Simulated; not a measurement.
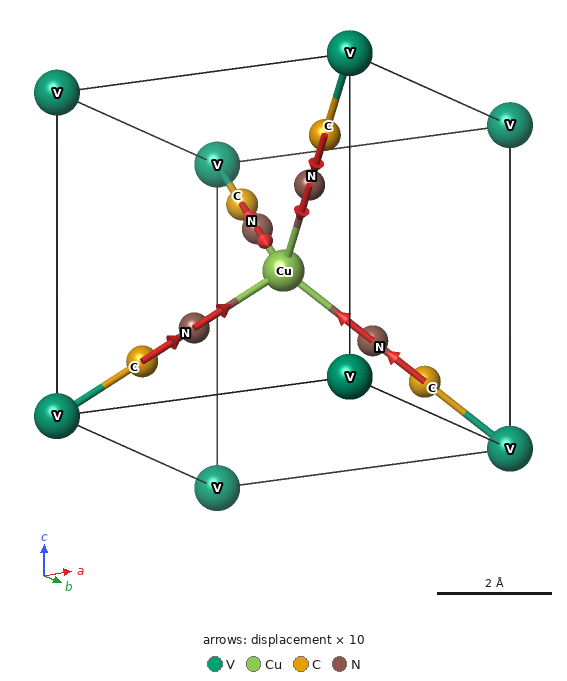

This is a relaxation of solid VCuC4N4 (a generated structure, set up in P-43m) (coarse preliminary run). The starting structure is drawn; red arrows show the displacements (the part carried along by the change of the cell is left out), 10 times their true length.

Style: ball-and-stick. Shown: the cell of the calculation, from a free direction.

All numbers below come from DFT PBE, scalar-relativistic, plane waves, PAW.

Input
```yaml
crystal:
  lattice:
    - [5.88262189, 0.0, 0.0]
    - [0.0, 5.88262189, 0.0]
    - [0.0, 0.0, 5.88262189]
  atoms:
    - { symbol: V, position: [0.0, 0.0, 0.0], spin: 2.0 }
    - { symbol: Cu, position: [0.5, 0.5, 0.5], spin: 1.0 }
    - { symbol: C, position: [0.18814408, 0.18814408, 0.18814408] }
    - { symbol: C, position: [0.18814408, 0.81185592, 0.81185592] }
    - { symbol: C, position: [0.81185592, 0.18814408, 0.81185592] }
    - { symbol: C, position: [0.81185592, 0.81185592, 0.18814408] }
    - { symbol: "N", position: [0.3029738, 0.3029738, 0.3029738] }
    - { symbol: "N", position: [0.3029738, 0.6970262, 0.6970262] }
    - { symbol: "N", position: [0.6970262, 0.3029738, 0.6970262] }
    - { symbol: "N", position: [0.6970262, 0.6970262, 0.3029738] }
basis:
  ecutwfc: 420
kpoints:
  mp_grid: { grid: [4, 4, 4] }
hamiltonian:
  xc: pbe
scf:
  occupations: { method: gaussian, width: 0.1 }
  lower_state_search: "off"
output:
  forces: true
  stress: true
  eigenvalues: true
  populations: true
magnetization:
  spin_polarized: true
relax:
  adjacent_minimum: "off"
  f_tol: 0.04
  max_steps: 70
  cell: { stress_tol: 0.4 }
```

Command:
```bash
dft run input.yaml --threads 1 --pin off --max-ram 2560MiB --backend cpu --events-out ev --progress --plain --runs-dir out
```

**What did the optimiser do to the structure, and how much energy did it gain?**

The largest moves relative to the cell, 0.090 Å, are those of C3, C4, C5 and C6. C3 goes along [1 1 1]. Largest moves by element: C 0.090 Å, N 0.084 Å. Cu and V stay in place. Cell: a = b = c 5.883 → 5.916 Å (+0.6 %). Volume +1.7 %. Near-neighbour distances that change, for instance: V1–C3 1.917 → 2.018 Å, Cu2–N10 2.008 → 1.935 Å. The space group stays P-43m (No. 215). Over 3 accepted moves (4 points after the start) the energy falls by 39.2 meV per atom. Largest force component: 0.71 eV/Å at the start, 0.008 eV/Å at the end. The pressure goes from 2.38 to 0.08 GPa. The SCF was repeated once at an unchanged geometry on a basis and grid sized afresh for the cell, which shifted the energy by 0.7 meV per atom at most.

Run time: the PBE cell relaxation behind this (10 atoms in its input) needed 3.5 min of wall time on one thread of Arm Neoverse N1, with a peak memory of 0.53 GiB. The host was shared, so the time is rough. The program was a development build.
